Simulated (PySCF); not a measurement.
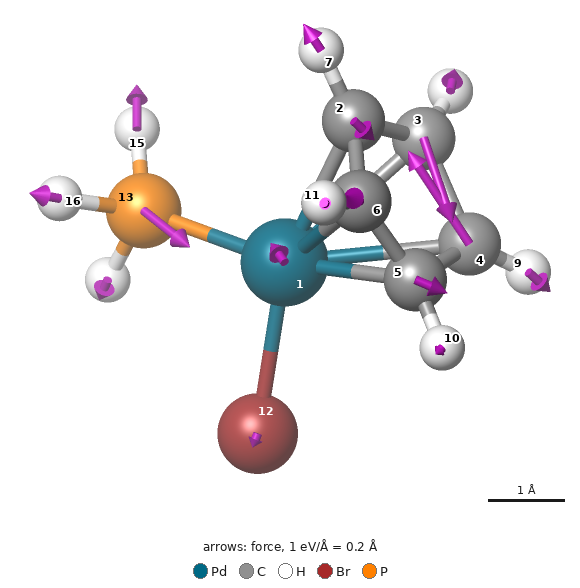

Starting geometry of C5H8BrPPd with the computed forces as purple arrows. Style: ball-and-stick. Shown at a tilt.

The start comes from GFN2-xTB. Its atoms were then displaced at random by about 0.03 Å.

Method: PBE0-D3(BJ)/def2-SVP geometry optimisation, gas phase (PySCF). 

Question: What follows when this structure is relaxed?

Answer: It isn't relaxed: the largest force vector, on a C atom, is 7.42 eV/Å. The final displacements have little in common with the starting forces (cosine between the two patterns 0.06). Over 39 geometry steps the energy falls by 138.9 kJ/mol. The atom that moves furthest after the best rigid fit is an H atom (0.77 Å). By element the largest moves are H 0.77 Å, Br 0.24 Å, C 0.17 Å, Pd 0.15 Å, P 0.12 Å. Some distances before and after: C–Pd 2.111 → 2.278 Å, C–C 1.534 → 1.386 Å, P–Pd 2.360 → 2.229 Å, H–P 1.299 → 1.423 Å. Among the angles between lasting bonds that change: Pd–C–H 134.8° → 122.8°, C–C–H 134.6° → 125.2°, Pd–C–H 130.1° → 121.8°.

The PBE0-D3(BJ)/def2-SVP geometry optimisation behind this (16 atoms in its input) took 29 min of wall time on one thread of Arm Neoverse N1, with a peak memory of 1 GiB. The host was shared, so the time is rough.
